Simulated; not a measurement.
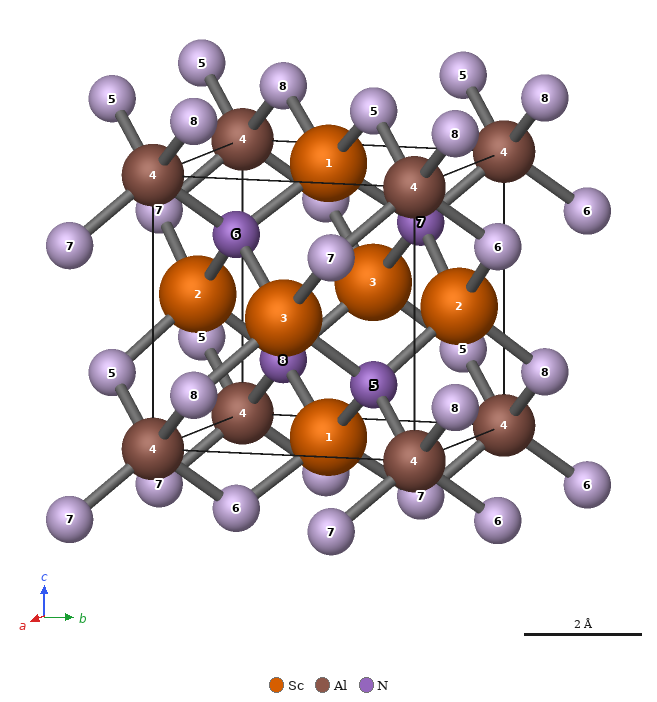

**Figure 1.** The input geometry (ball-and-stick view of the cell of the calculation, seen slightly off an axis; neighbours outside the cell are drawn fainter; atoms are numbered from 1 in the order of the input). An atom can appear more than once, as a periodic image. Near neighbours in the periodic cell (some may lie outside the picture): Sc has 4 N at 2.08 Å; Al has 4 N at 1.94 Å; N has 1 Al at 1.94 Å and 3 Sc at 2.08 Å.

**Field-gradient calculation, with input and output: Sc3AlN4**

Sc3AlN4 (P-43m, 8 atoms in the cell), computed with DFT PBEsol, scalar-relativistic, plane waves, PAW, no spin polarisation.

It belongs to a series of runs on one base structure; here: field gradients and polarisation. Figures and captions count atoms from 1; the log counts them from 0 in places.

What the program printed
```
Engine: dft, x86_64-unknown-linux-gnu
Pseudopotentials: kind: paw
Pseudopotential: Sc, paw, valence charge 11, recommended cutoff 420 eV (normal), Sc.paw
Pseudopotential: Al, paw, valence charge 3, recommended cutoff 420 eV (normal), Al.paw
Pseudopotential: N, paw, valence charge 5, recommended cutoff 420 eV (normal), N.paw
Functional definition: PBEsol
  exchange = pbesol_x
  correlation = pbesol_c
Crystal: 8 atoms, lattice volume = 105.704 Å³
Basis set: ecut = 420 eV, 2103 PW (Γ), exchange–correlation on 64×64×64 points (8 copies of the dense FFT grid, shifted against one another)
Bands: 36, of which v1, the nominal top of the filled ones, is band 28 counted from 1 (27 counted from 0)
Symmetry: 24 space group operations
Space group: P-43m (ITA 215), of the structure as read, at distance tolerance 4.7e-5 Å
k-points: 20 of 216 (time reversal used)
Non-local potential: Sc, projectors of the file, l = 0: 3, l = 1: 2, l = 2: 3, l = 3: 1
Non-local potential: Al, projectors of the file, l = 0: 2, l = 1: 2, l = 2: 1
Non-local potential: N, projectors of the file, l = 0: 2, l = 1: 2, l = 2: 1
PAW form: soft (Blöchl's): semilocal exchange-correlation on the pseudo side does not see the compensation charge
PAW frozen core: Sc, regenerated for the run's functional, and the local potential with it (the file was generated under x = pbe(κ = 0.804, μ = 0.2195149727645171), c = pbe(β = 0.06672455060314922))
PAW frozen core: Al, regenerated for the run's functional, and the local potential with it (the file was generated under x = pbe(κ = 0.804, μ = 0.2195149727645171), c = pbe(β = 0.06672455060314922))
PAW frozen core: N, regenerated for the run's functional, and the local potential with it (the file was generated under x = pbe(κ = 0.804, μ = 0.2195149727645171), c = pbe(β = 0.06672455060314922))
PAW one-centre angular grid: Sc, 590 points (default); XC on 64 Gauss nodes
PAW one-centre angular grid: Al, 110 points (default); XC on 64 Gauss nodes
PAW one-centre angular grid: N, 110 points (default); XC on 64 Gauss nodes
Initial density: read from a saved state, or passed on in memory by an earlier SCF of this step, an earlier step, the calling program or the single point that the run made first
Stability of the state it starts from, as read at its close in the unpolarized treatment: not read negative (Ritz values of 1 − χ₀K, real part plus size of imaginary part, from 1.0 to 2.0, by its mixing steps under the symmetry group of the SCF that read it)
Initial wavefunctions: pseudopotential atomic-orbital guess
Functional: x = pbesol(κ = 0.804, μ = 0.12345679012345678), c = pbesol(β = 0.046)
iter 1 solved again at ethr=1.75e-8 eV; its pass at ethr=3.10e-3 eV (dr2=9.80e-6 eV) is discarded
SCF iter   1: F=—  HF=-8385.066458 eV  |F-HF|=—  |Δ(HF+E_count)|=         —  Δρ=1.01e-7  dr2=4.15e-12  ethr=1.75e-8  ⟨swp⟩=3.0  Hψ=4239  notcnv=0  defer=112
eigensolver tolerance schedule: the retry pair's looser diagonalisation over-reported the residual by 2358050.58 of it (diagonalisation noise at an unbounded share of the residual, at the tolerance the schedule requests for it); recorded, not acted on — ethr = c·dr2/N_el stays at c = 1.0e-1
preconditioner: auto → Resta (q_TF=auto, 2.454 Å⁻¹)  ε∞=6.8  [insulator: Δε(μ)=2.470 eV  Ē_g=8.487 eV  n_scr=26 (ndim 8)  ℏωp=20.4 eV  f_vac=0.000  ε∞_Penn≈6.8]
SCF iter   2: F=-8385.066458 eV  HF=-8385.066458 eV  |F-HF|=1.82e-12  |Δ(HF+E_count)|=   2.09e-9  Δρ=6.20e-8  dr2=2.77e-12  ethr=1.00e-12  ⟨swp⟩=10.3  Hψ=3122  notcnv=0
SCF 1 converged in 2 iterations: F = -8385.066458 eV  dr2 = 2.77e-12
  greatest PAW one-centre occupation: 0.998 electrons in one spin orbital (limit 2), on the Sc atom at site 2 (counted from 0), in its partial waves of l = 0
NSCF: frozen V_eff on 23 k-points
SCF converged after 2 iterations
Free energy (F): -8385.066458 eV
Harris-Foulkes:  -8385.066458 eV  (|F-HF|=1.82e-12)
Internal energy: -8385.066458 eV  (E = F + TS)
E sigma→0 (E₀):  -8385.066458 eV
Fermi energy:    8.184363 eV
--- Per-component energies (eV) ---
  E_band       = -419.400521
  E_kinetic    = 1339.352877
  E_local      = -3405.072518  (includes V_loc(G=0)·N_el)
  E_nonlocal   = 438.369099
  E_hartree    = 1180.039645
  E_xc         = -593.620481
  E_vxc        = -726.985295  (∫ρ·V_xc dr)
  E_paw        = -3738.865441  (= ΣΔE_a)
  E_vpaw       = -425.144404  (= ΣTr[D̂ρ^β])
  E_aug_tail   = 0.000416  (compensation charges beyond the density's cutoff)
  E_ewald      = -3605.788664
  E_core_change = 0.518609  (= ΣΔE_core)
  E_smearing   = -0.000000  (= −TS)
  E_closure    = 0.000000  (closes the sum)
  Σ components = -8385.066458   (vs F -8385.066458, Δ=0.00e0)
--- Forces (eV/Å), atoms counted from 1 ---
  atom   1  Sc    -0.00000000     0.00000000    -0.00000000
  atom   2  Sc    -0.00000000     0.00000000     0.00000000
  atom   3  Sc    -0.00000000     0.00000000    -0.00000000
  atom   4  Al    -0.00000000     0.00000000     0.00000000
  atom   5  N      0.00018667     0.00018667    -0.00018667
  atom   6  N      0.00018667    -0.00018667     0.00018667
  atom   7  N     -0.00018667     0.00018667     0.00018667
  atom   8  N     -0.00018667    -0.00018667    -0.00018667
  max |Σ_I F_I| component: 7.40e-17 eV/Å
--- Stress (GPa, compression-positive) ---
       -0.001053       0.000000       0.000000
       -0.000000      -0.001053      -0.000000
        0.000000      -0.000000      -0.001053
  P = ⅓ Tr σ = -0.0011 GPa (-0.011 kbar)
--- PAW observables at the nuclei: V_zz in 10²¹ V/m², potentials from the cell's mean, atoms counted from 1 ---
  atom   1  Sc V_zz =    +2.715766   η = 0.0000   by run symmetry: allowed
            electrostatic potential = -2370.113346 V   contact ρ = none
  atom   2  Sc V_zz =    +2.715766   η = 0.0000   by run symmetry: allowed
            electrostatic potential = -2370.113346 V   contact ρ = none
  atom   3  Sc V_zz =    +2.715766   η = 0.0000   by run symmetry: allowed
            electrostatic potential = -2370.113346 V   contact ρ = none
  atom   4  Al V_zz =    -0.000000   η = 0.0000   by run symmetry: forbidden
            electrostatic potential = -1230.557421 V   contact ρ = none
  atom   5  N  V_zz =    +2.441215   η = 0.0000   by run symmetry: allowed
            electrostatic potential = -516.457747 V   contact ρ = none
  atom   6  N  V_zz =    +2.441215   η = 0.0000   by run symmetry: allowed
            electrostatic potential = -516.457747 V   contact ρ = none
  atom   7  N  V_zz =    +2.441215   η = 0.0000   by run symmetry: allowed
            electrostatic potential = -516.457747 V   contact ρ = none
  atom   8  N  V_zz =    +2.441215   η = 0.0000   by run symmetry: allowed
            electrostatic potential = -516.457747 V   contact ρ = none
--- Band table (eV; the first three rows and the last of 20) ---
  k-point 0: bands = ["-38.6985", "-38.6397", "-38.6397", "-17.7297", "-17.7297", "-17.7297", "-17.4453", "-17.4453", "-17.4453", "-17.3819", "-17.3819", "-17.3819", "-4.8237", "-3.1708", "-3.1708", "-3.1708", "3.7816", "5.3307", "5.3307", "6.6060", "6.6060", "6.6060", "6.9715", "6.9715", "6.9715", "8.1844", "8.1844", "8.1844", "10.6541", "10.9101", "10.9101", "10.9101", "12.8210", "13.1287", "13.1287", "14.1204"]
  k-point 1: bands = ["-38.6950", "-38.6431", "-38.6396", "-17.7182", "-17.7182", "-17.7090", "-17.4507", "-17.4507", "-17.4465", "-17.4076", "-17.3883", "-17.3883", "-4.7214", "-3.2749", "-3.1745", "-3.1745", "3.8881", "5.2760", "5.4866", "6.4704", "6.5108", "6.5108", "6.8213", "7.1152", "7.1152", "8.0084", "8.1300", "8.1300", "10.8564", "10.8829", "10.8829", "11.1169", "12.9478", "13.0886", "13.1174", "13.8225"]
  k-point 2: bands = ["-38.6860", "-38.6520", "-38.6396", "-17.6917", "-17.6917", "-17.6512", "-17.4753", "-17.4678", "-17.4678", "-17.4490", "-17.3985", "-17.3985", "-4.4493", "-3.5515", "-3.1820", "-3.1820", "4.1422", "5.2203", "5.8987", "6.0468", "6.3941", "6.3941", "6.6208", "7.3701", "7.3701", "7.5488", "7.9742", "7.9742", "10.8413", "10.8413", "11.0824", "11.8138", "12.5737", "13.0416", "13.5450", "13.7609"]
  k-point 19: bands = ["-38.6589", "-38.6589", "-38.6589", "-17.8593", "-17.6449", "-17.6449", "-17.6449", "-17.4366", "-17.4366", "-17.3467", "-17.3467", "-17.3467", "-3.9923", "-3.4388", "-3.4388", "-3.4388", "4.2520", "5.0031", "5.0031", "5.0031", "7.2571", "7.2571", "7.3040", "7.3040", "7.3040", "7.3118", "7.3118", "7.3118", "12.0677", "13.1091", "13.1091", "13.1091", "13.4975", "13.4975", "13.4975", "13.6169"]
--- Formal polarisation (Berry phase): one branch of a lattice of values; only differences between neighbouring runs are physical ---
  axis  mesh            electronic          ionic      p = total  spread (rad)  least overlap  resolved gap  δp at fixed H ≤   (phases in cycles; p mod 1; gap in eV; gap and δp judge the states as solved, not the mesh's step, its correction or the SCF's stop)
  b1    6×6×6          -0.00000000    21.00000000    21.00000000      0.074915         0.9535        2.4697           3.7e-6
  b2    6×6×6          -0.00000000    21.00000000    21.00000000      0.074915         0.9535        2.4697           3.7e-6
  b3    6×6×6          -0.00000000    21.00000000    21.00000000      0.074915         0.9535        2.4697           3.8e-6
  quantum along a1:   0.04473072 e/Å² =    71.666515 µC/cm²
  quantum along a2:   0.04473072 e/Å² =    71.666515 µC/cm²
  quantum along a3:   0.04473072 e/Å² =    71.666515 µC/cm²
  P = (  0.93934513,   0.93934513,   0.93934513) e/Å² = ( 1504.996814,  1504.996814,  1504.996814) µC/cm²  (mod the quanta)
```

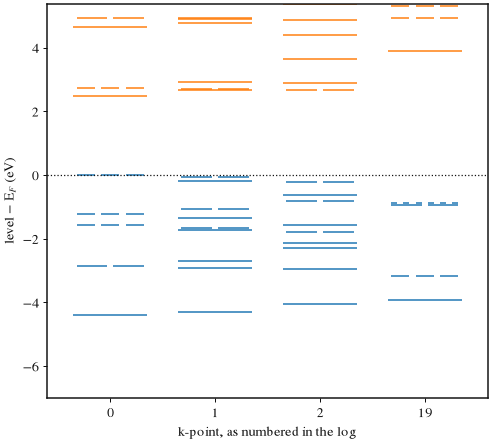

**Figure 2.** Kohn–Sham levels near the Fermi level (dotted) at the few k-points that the log prints; levels within 0.02 eV of each other stand side by side. Among these points the highest filled and lowest empty levels are 2.47 eV apart, which is the gap on the mesh.

This output came from the following input.

The input
```yaml
crystal:
  lattice:
    - [4.7282132318, 0.0, 0.0]
    - [0.0, 4.7282132318, 0.0]
    - [0.0, 0.0, 4.7282132318]
  atoms:
    - { symbol: Sc, position: [0.5, 0.5, 0.0] }
    - { symbol: Sc, position: [0.5, 0.0, 0.5] }
    - { symbol: Sc, position: [0.0, 0.5, 0.5] }
    - { symbol: Al, position: [0.0, 0.0, 0.0] }
    - { symbol: "N", position: [0.7626750315, 0.7626750315, 0.2373249685] }
    - { symbol: "N", position: [0.7626750315, 0.2373249685, 0.7626750315] }
    - { symbol: "N", position: [0.2373249685, 0.7626750315, 0.7626750315] }
    - { symbol: "N", position: [0.2373249685, 0.2373249685, 0.2373249685] }
basis:
  ecutwfc: 420
kpoints:
  mp_grid: { grid: [6, 6, 6] }
hamiltonian:
  xc: pbesol
scf:
  occupations: { method: fixed }
output:
  forces: true
  stress: true
  eigenvalues: true
  efg: {}
  polarization: {}
checkpoint:
  read: start.run
  write: ck
  compress: false
  write_wavefunctions: false
  write_every: 100000
```

Launch command:
```bash
dft run input.yaml --threads 4 --pin off --max-ram 12288MiB --backend cpu --events-out ev --progress --plain --runs-dir out
```

Summary

| quantity | value |
| --- | --- |
| outcome | converged |
| space group (tolerance 0.01 Å) | P-43m (215) |
| electrons treated | 56 |
| free energy | −8385.0665 eV |
| Fermi energy | 8.184 eV |
| gap on the k-point mesh | 2.47 eV |
| pressure | 0.00 GPa |
| field gradient V_zz (10²¹ V/m²) | Sc 2.72, Sc 2.72, Sc 2.72, Al 0.0000, N 2.44, N 2.44, N 2.44, N 2.44 |
| largest force (length of the vector) | under 0.001 eV/Å |
| hardware | 4 threads of Intel Xeon (Sapphire Rapids), 192 GiB of memory available, shared host |
| wall time | 7.8 s (CPU time 26 s) |
| peak memory | 0.64 GiB |
